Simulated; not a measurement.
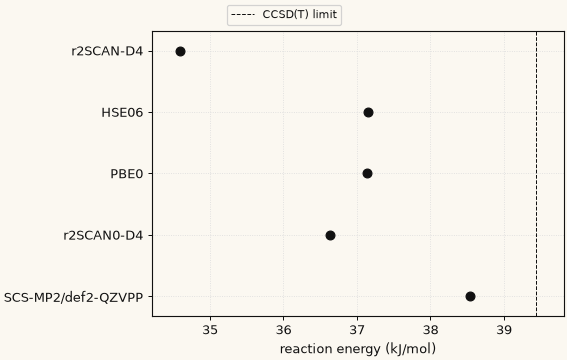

Electronic reaction energy of C₂H₈Sn (C[CH2][SnH3]) + SiHOBr (O[Si]Br) [singlet] → CH₃BrOSi (CO[Si]Br) [singlet] + CH₆Sn ([CH3][SnH3]) (SMILES in brackets) at several levels (functionals in def2-TZVPP unless a basis is named), isolated molecules at PBE0-D4 triple-zeta geometries, minima by their frequencies, no zero-point or thermal terms. The line is frozen-core CCSD(T) at the basis limit (MP2 extrapolated from triple and quadruple zeta, plus CCSD(T) less MP2 in a smaller set). No dispersion term is added to HSE06 and PBE0. The distance of SCS-MP2/def2-QZVPP to the limit includes basis error. Core potentials past Kr.

> What range do the values span, the line included?

From 34.6 kJ/mol (r2SCAN-D4) to 39.4 kJ/mol (CCSD(T) limit).

> Give the values.

```csv
level,kJ/mol,less CCSD(T) limit
r2SCAN-D4,34.6,−4.8
HSE06,37.1,−2.3
PBE0,37.1,−2.3
r2SCAN0-D4,36.6,−2.8
SCS-MP2/def2-QZVPP,38.5,−0.9
CCSD(T) limit,39.4,0.0
```

Known limits of this run: no scalar relativity up to krypton; outer-core shells are correlated without core-valence functions, which makes the correlated values less sure; spin-orbit coupling is left out, and with Sn it can shift these values; one conformer of each flexible molecule.
